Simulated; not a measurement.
## SnSeS monolayer, Janus: energy less the reference against strain, fitted and tested on a withheld row

System: SnSeS monolayer, Janus, 1 Sn, 1 S and 1 Se in the cell. From the study “SnSeS monolayer, Janus under uniaxial strain along a, the zigzag direction, with the width clamped”.

Method: DFT PBEsol, scalar-relativistic, plane waves, PAW; PAW set soft_1. Settings shared by all rows: cutoff 420 eV. The width is clamped, so the contraction across the strain that a free sheet shows is left out. Spin-orbit coupling is left out, which can matter for the heavy elements here. The starting cell was built on a prototype and not taken from a measurement. The PAW files were made for PBE; the program adapts parts of them to the functional of the run, but their partial waves stay those of PBE, an approximation that was not tested in this session. Only the zone centre was solved, so an instability at another wavevector cannot show here.

Energies are extrapolated to zero smearing, and E0 is that at rest; the cell is clamped and the atoms are relaxed.

Results; the value marked ? is withheld:

```
strain (%)  energy less the reference (meV/atom)
        -3                                  8.41
        -2                                  3.64
        -1                                  0.89
         0                                  0.00
         1                                  0.84
         2                                  3.27
         3                                  7.15
         4                                     ?
         5                                 18.79
```

Q: Fit the rows given and predict the energy less the reference at strain = 4 %.

**Law.** Counted from rest, the energy starts with the square of the strain, and a cubic term holds the first anharmonic part. In symbols, E = c2 x² + c3 x³, x in %, with energy less the reference in meV/atom.

**Fit.** Least squares on 7 rows gives c2 = 0.86521 and c3 = -0.022778.

```
strain (%)  computed     fit  computed − fit
        -3      8.41   8.402           0.008
        -2      3.64   3.643          -0.003
        -1      0.89   0.888           0.002
         1      0.84   0.842          -0.002
         2      3.27   3.279          -0.009
         3      7.15   7.172          -0.022
         5     18.79  18.783           0.007
```

The cubic term is negative, so stretching costs less than compression of the same size.

**Prediction.** At strain = 4 % the law predicts 12.386 meV/atom. The computed value is 12.36 meV/atom, 0.026 below the prediction. The row lies between fitted rows, so this is an interpolation. The miss is 2.6 times the rms residual of the fit, 0.010.

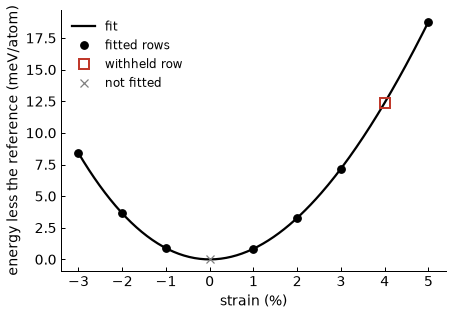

The rows, the fitted law and the withheld row.

Wall times in the study that this comes from, which may hold more runs than are used here (PBEsol, SnSeS, 3 atoms, cutoff 420 eV), all on 8 threads of Arm Neoverse V2, shared host:

| run | k-mesh | runs | wall time |
| --- | --- | --- | --- |
| cell relaxation | 6×6×1 | 1 | 6.2 s |
| cell relaxation | 9×9×1 | 2 | 6.4 to 7.4 s each |
| DFPT phonons | 9×9×1 | 9 | 21 to 34 s each |
| relaxation of atoms | 9×9×1 | 8 | 12 to 14 s each |

[Logs are printed without paths, hosts, clocks, repeated set-up lines and the standing remarks that a program may print on its own settings, such as how far it seeks lower states.]

[Hosts, paths, dates, database ids (printed as entryN), source tags and the programs' standing remarks are cut or masked in the printed files.]
